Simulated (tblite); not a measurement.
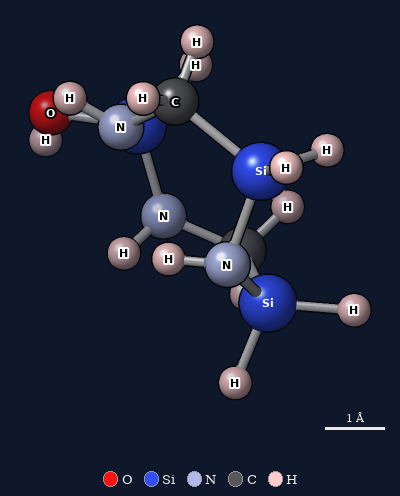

The structure as given in the input (ball-and-stick view, seen at a tilt).

# Geometry relaxation of C$_{2}$H$_{13}$N$_{3}$OSi$_{3}$ (part 1 of 2)

System: C$_{2}$H$_{13}$N$_{3}$OSi$_{3}$.
Method: GFN2-xTB geometry optimisation, gas phase (tblite 0.8.0).

It belongs to a series of runs on one base structure; here: CH2 inserted into a Si-N bond.

**What the program printed**
```
step      E/eV     max force
  0    -789.88436    2.951
  1    -790.10784    0.954
  2    -790.16498    0.645
  3    -790.28014    0.594
  4    -790.34181    0.620
  5    -790.40270    0.438
  6    -790.43540    0.397
  7    -790.46262    0.364
  8    -790.49311    0.380
  9    -790.52518    0.342
 10    -790.54871    0.289
 11    -790.56425    0.284
 12    -790.57532    0.257
 13    -790.58688    0.263
 14    -790.59847    0.279
 15    -790.60927    0.230
 16    -790.61803    0.211
 17    -790.62416    0.186
 18    -790.62948    0.155
 19    -790.63530    0.174
 20    -790.64039    0.161
 21    -790.64383    0.115
 22    -790.64587    0.077
 23    -790.64724    0.094
 24    -790.64848    0.095
 25    -790.64975    0.088
 26    -790.65110    0.078
 27    -790.65230    0.079
 28    -790.65345    0.099
 29    -790.65455    0.083
 30    -790.65550    0.066
 31    -790.65622    0.059
 32    -790.65677    0.051
 33    -790.65726    0.057
 34    -790.65777    0.056
 35    -790.65831    0.045
 36    -790.65885    0.053
 37    -790.65940    0.059
 38    -790.66008    0.068
 39    -790.66099    0.072
 40    -790.66205    0.081
 41    -790.66309    0.073
 42    -790.66400    0.068
 43    -790.66487    0.065
 44    -790.66590    0.068
 45    -790.66704    0.076
 46    -790.66808    0.076
 47    -790.66896    0.079
 48    -790.66978    0.109
 49    -790.67079    0.060
 50    -790.67182    0.182
 51    -790.67299    0.082
 52    -790.67411    0.060
 53    -790.67491    0.057
 54    -790.67602    0.071
 55    -790.67764    0.132
 56    -790.67861    0.197
 57    -790.68124    0.081
 58    -790.68300    0.081
 59    -790.68428    0.080
 60    -790.68629    0.104
 61    -790.68893    0.144
 62    -790.69094    0.439
 63    -790.69647    0.188
 64    -790.69989    0.098
 65    -790.70223    0.148
 66    -790.70278    0.065
 67    -790.70397    0.050
 68    -790.70599    0.063
 69    -790.70673    0.072
 70    -790.70744    0.078
 71    -790.70800    0.079
 72    -790.70845    0.064
 73    -790.70890    0.062
 74    -790.70941    0.041
 75    -790.70994    0.049
 76    -790.71049    0.047
 77    -790.71098    0.057
 78    -790.71139    0.040
 79    -790.71171    0.030
 80    -790.71205    0.032
 81    -790.71231    0.038
 82    -790.71256    0.033
 83    -790.71279    0.029
 84    -790.71306    0.033
 85    -790.71334    0.044
 86    -790.71359    0.034
 87    -790.71375    0.027
 88    -790.71387    0.026
 89    -790.71402    0.031
 90    -790.71423    0.038
 91    -790.71443    0.033
 92    -790.71458    0.019
 93    -790.71467    0.033
 94    -790.71478    0.030
 95    -790.71495    0.043
 96    -790.71514    0.036
 97    -790.71529    0.024
 98    -790.71542    0.028
 99    -790.71555    0.030
100    -790.71570    0.042
101    -790.71587    0.036
102    -790.71600    0.024
103    -790.71609    0.026
104    -790.71616    0.019
105    -790.71623    0.020
106    -790.71631    0.019
107    -790.71637    0.029
108    -790.71643    0.017
109    -790.71649    0.027
110    -790.71655    0.023
111    -790.71663    0.018
112    -790.71669    0.011
113    -790.71675    0.013
114    -790.71679    0.014
115    -790.71683    0.010
116    -790.71684    0.009
```

**Trajectory as extended XYZ (Å, eV, eV/Å), 10 of the 117 frames kept, from step=0 to step=116**
```
22
Properties=species:S:1:pos:R:3:forces:R:3 step=0 energy=-789.88436
O     3.0013   -1.3474   -0.7204   -0.2290  -0.4320  -0.1120
Si    1.6189   -0.9775    0.0866    1.1260  -1.2540   1.6710
N     1.5712    0.6939    0.1270    0.4270   2.6080   0.8020
C     0.9549    1.5361    1.1755    0.2450  -0.5040   0.0670
Si   -0.9473    1.5399    1.1345    0.0920   0.4270   1.2230
N    -1.4257    1.3893   -0.5055    1.0700   0.7050  -0.1520
Si   -2.1560   -0.1017   -0.8210   -1.6100  -1.1350  -0.8590
C    -1.0303   -1.6075   -0.6032    0.1510  -0.4720  -0.0810
N     0.3839   -1.3942   -0.9383   -2.4470  -0.8470  -1.4160
H     2.9142   -2.1395   -1.2654    0.2200   0.4520   0.2940
H     1.5256   -1.5888    1.4286    0.0530  -0.1450  -0.3390
H     2.5297    0.9846    0.0228    0.2840   0.5300  -0.1250
H     1.2735    2.5646    1.0297    0.1770   0.0910  -0.0880
H     1.3147    1.2350    2.1764   -0.0980   0.1220  -0.2620
H    -1.4810    0.4430    1.9646    0.0970   0.1550   0.0400
H    -1.4608    2.8332    1.6519    0.0950  -0.2650  -0.1410
H    -0.5625    1.4430   -1.0479   -0.3330   0.2910  -0.1560
H    -3.4013   -0.2419   -0.0214    0.4130   0.0610  -0.1290
H    -2.5371   -0.0276   -2.2403    0.0280   0.0290  -0.0530
H    -1.4143   -2.3906   -1.2695    0.0620  -0.1170   0.0550
H    -1.1432   -2.0025    0.4144    0.4310   0.0690  -0.1980
H     0.4610   -0.8239   -1.7800   -0.2550  -0.3690  -0.0420
22
Properties=species:S:1:pos:R:3:forces:R:3 step=13 energy=-790.58688
O     2.9603   -1.3078   -0.6576   -0.2280   0.0940  -0.0910
Si    1.5353   -0.9063    0.0606   -0.0190  -0.0550   0.0680
N     1.6980    0.8012    0.2550    0.0770  -0.0540  -0.0480
C     1.0435    1.6156    1.2695    0.1530  -0.0690  -0.0770
Si   -0.8594    1.5280    1.1931    0.0700  -0.0240  -0.0270
N    -1.3320    1.2118   -0.4403    0.0350   0.0870  -0.0240
Si   -2.2310   -0.1834   -0.9361    0.1210   0.0250   0.1240
C    -1.1175   -1.7133   -0.6533    0.1350   0.0020  -0.0380
N     0.2721   -1.4211   -1.0000   -0.0150  -0.1010   0.0190
H     2.9487   -2.0893   -1.2049    0.0440   0.0720   0.0730
H     1.4343   -1.6794    1.3090   -0.1290   0.0710  -0.1240
H     2.6285    1.1384    0.0436   -0.0400  -0.0450   0.1150
H     1.3579    2.6498    1.1161   -0.0330   0.0630  -0.0230
H     1.3881    1.3464    2.2749    0.0010  -0.0150   0.0480
H    -1.4127    0.4930    2.0610    0.0370  -0.1210   0.0610
H    -1.4187    2.8097    1.6206   -0.0460   0.1810  -0.0050
H    -0.6805    1.5725   -1.1234   -0.0880  -0.0220   0.0470
H    -3.3956   -0.2189   -0.0699   -0.2100  -0.0500   0.0510
H    -2.5607    0.0041   -2.3445    0.0120   0.0060  -0.1540
H    -1.4471   -2.5836   -1.2352    0.0440   0.0350  -0.0240
H    -1.1536   -2.0188    0.3949    0.1090   0.0620  -0.0600
H     0.3315   -1.0294   -1.9338   -0.0300  -0.1420   0.0890
22
Properties=species:S:1:pos:R:3:forces:R:3 step=26 energy=-790.65110
O     2.9054   -1.2025   -0.7227    0.0080  -0.0350   0.0200
Si    1.4871   -0.8803    0.0314   -0.0060   0.0570  -0.0140
N     1.7245    0.8084    0.2813   -0.0050   0.0270   0.0330
C     1.0787    1.6378    1.2818   -0.0560   0.0120  -0.0020
Si   -0.8253    1.5387    1.2153   -0.0380  -0.0070   0.0140
N    -1.3471    1.1990   -0.3986   -0.0400  -0.0020   0.0220
Si   -2.2335   -0.1926   -0.9273   -0.0140   0.0040  -0.0020
C    -1.1225   -1.7286   -0.6583   -0.0130   0.0330  -0.0200
N     0.2589   -1.4611   -1.0258    0.0350  -0.0570   0.0410
H     2.9792   -2.0506   -1.1480    0.0310  -0.0120  -0.0170
H     1.3004   -1.6715    1.2525    0.0360   0.0020  -0.0080
H     2.6841    1.0919    0.1399    0.0160  -0.0510   0.0010
H     1.3804    2.6770    1.1125    0.0110  -0.0410  -0.0170
H     1.4208    1.3840    2.2962    0.0090   0.0240  -0.0470
H    -1.3259    0.4787    2.0941    0.0010   0.0200   0.0090
H    -1.3901    2.8433    1.5957    0.0110  -0.0130   0.0360
H    -0.7642    1.6166   -1.1056    0.0070   0.0410  -0.0270
H    -3.4576   -0.2669   -0.1290    0.0090  -0.0170  -0.0210
H    -2.5079    0.0066   -2.3576    0.0320   0.0020   0.0320
H    -1.4735   -2.5980   -1.2267    0.0210   0.0120   0.0010
H    -1.1235   -2.0206    0.3933   -0.0050   0.0230  -0.0340
H     0.3413   -1.1900   -1.9953   -0.0500  -0.0210   0.0010
22
Properties=species:S:1:pos:R:3:forces:R:3 step=39 energy=-790.66099
O     2.9201   -1.2119   -0.7183   -0.0270  -0.0120   0.0110
Si    1.4930   -0.8924    0.0230   -0.0040  -0.0210   0.0110
N     1.7224    0.7979    0.2723    0.0030  -0.0140  -0.0080
C     1.0678    1.6419    1.2538    0.0140   0.0090   0.0160
Si   -0.8339    1.5474    1.2328   -0.0380  -0.0160  -0.0160
N    -1.3832    1.2271   -0.3757    0.0200   0.0110  -0.0680
Si   -2.2244   -0.1811   -0.9327   -0.0110  -0.0130  -0.0210
C    -1.1229   -1.7214   -0.6573    0.0290  -0.0040  -0.0060
N     0.2652   -1.4910   -1.0246   -0.0030   0.0210  -0.0310
H     3.0111   -2.0555   -1.1501   -0.0060   0.0070   0.0090
H     1.3267   -1.6805    1.2519    0.0070   0.0030  -0.0370
H     2.6970    1.0507    0.1808    0.0100   0.0130  -0.0320
H     1.3600    2.6778    1.0566    0.0330   0.0200  -0.0230
H     1.4253    1.4158    2.2669    0.0120   0.0230   0.0410
H    -1.3236    0.4886    2.1123   -0.0180  -0.0600   0.0330
H    -1.3840    2.8432    1.6619    0.0160   0.0020  -0.0070
H    -0.8242    1.6775   -1.0855   -0.0460   0.0170   0.0440
H    -3.4659   -0.3014   -0.1689   -0.0120   0.0100  -0.0080
H    -2.4586    0.0275   -2.3675    0.0100   0.0080   0.0100
H    -1.4827   -2.5875   -1.2248   -0.0260   0.0020   0.0270
H    -1.1346   -2.0059    0.3956    0.0050  -0.0040  -0.0080
H     0.3390   -1.2475   -2.0035    0.0330  -0.0020   0.0630
22
Properties=species:S:1:pos:R:3:forces:R:3 step=52 energy=-790.67411
O     2.9288   -1.2307   -0.7125    0.0140  -0.0160   0.0160
Si    1.5060   -0.9336    0.0450   -0.0080   0.0350  -0.0240
N     1.7350    0.7535    0.3004    0.0100   0.0170   0.0070
C     1.0746    1.6560    1.2219    0.0090  -0.0100   0.0040
Si   -0.8247    1.5100    1.2673    0.0040   0.0030  -0.0090
N    -1.4344    1.2473   -0.3288    0.0100   0.0020  -0.0260
Si   -2.2048   -0.1647   -0.9683   -0.0140   0.0070  -0.0070
C    -1.1161   -1.7063   -0.6505   -0.0440   0.0120   0.0300
N     0.2807   -1.5316   -1.0064   -0.0400   0.0150   0.0340
H     3.0338   -2.0786   -1.1308    0.0000  -0.0170  -0.0060
H     1.3608   -1.7513    1.2561   -0.0090   0.0380  -0.0040
H     2.6988    1.0241    0.1604    0.0080  -0.0130   0.0020
H     1.3245    2.6817    0.9214   -0.0010  -0.0350   0.0030
H     1.4661    1.5442    2.2439    0.0170  -0.0240  -0.0170
H    -1.3093    0.4270    2.1210    0.0400  -0.0430  -0.0120
H    -1.3423    2.7987    1.7494   -0.0330   0.0340   0.0260
H    -1.0578    1.8810   -1.0159   -0.0330  -0.0050  -0.0010
H    -3.5011   -0.3284   -0.3008    0.0190  -0.0130  -0.0210
H    -2.3567    0.0839   -2.4066    0.0100  -0.0130  -0.0150
H    -1.5095   -2.5783   -1.1871    0.0320   0.0040  -0.0080
H    -1.1445   -1.9577    0.4100    0.0000  -0.0080   0.0320
H     0.3816   -1.3266   -1.9899    0.0090   0.0300  -0.0020
22
Properties=species:S:1:pos:R:3:forces:R:3 step=64 energy=-790.69989
O     2.9351   -1.2988   -0.6744    0.0210   0.0380   0.0150
Si    1.5202   -0.9367    0.0688   -0.0190   0.0110   0.0040
N     1.7839    0.7482    0.2896    0.0240   0.0210   0.0180
C     1.1119    1.6734    1.1771   -0.0060   0.0060  -0.0240
Si   -0.7799    1.4525    1.2604    0.0110  -0.0120  -0.0450
N    -1.4751    1.2585   -0.3156   -0.0100  -0.0650   0.0730
Si   -2.1962   -0.1467   -1.0263    0.0030   0.0380   0.0430
C    -1.1302   -1.6718   -0.6028   -0.0190   0.0480  -0.0200
N     0.2668   -1.5084   -0.9595   -0.0280  -0.0700   0.0270
H     3.0223   -2.1461   -1.0982   -0.0470  -0.0140   0.0200
H     1.3396   -1.7181    1.2973    0.0210   0.0080   0.0250
H     2.7483    1.0159    0.1547    0.0380  -0.0400  -0.0160
H     1.3365    2.6898    0.8273   -0.0400  -0.0270   0.0320
H     1.5185    1.6133    2.2005   -0.0230  -0.0100  -0.0710
H    -1.1364    0.2675    2.0403   -0.0100   0.0290   0.0050
H    -1.3429    2.6803    1.8476    0.0080  -0.0330   0.0220
H    -1.4373    2.0778   -0.8989   -0.0170  -0.0010  -0.0180
H    -3.5568   -0.3667   -0.5103    0.0160   0.0310  -0.0350
H    -2.1993    0.0905   -2.4756   -0.0130  -0.0030  -0.0020
H    -1.5216   -2.5555   -1.1242    0.0360   0.0010   0.0470
H    -1.1783   -1.8894    0.4651    0.0230   0.0120  -0.0410
H     0.3606   -1.3099   -1.9437    0.0320   0.0340  -0.0570
```

Run time: the GFN2-xTB geometry optimisation behind this (22 atoms in its input) took 1.4 s on one thread of Arm Neoverse V1, with a peak memory of 0.18 GiB. The host was shared with other jobs.
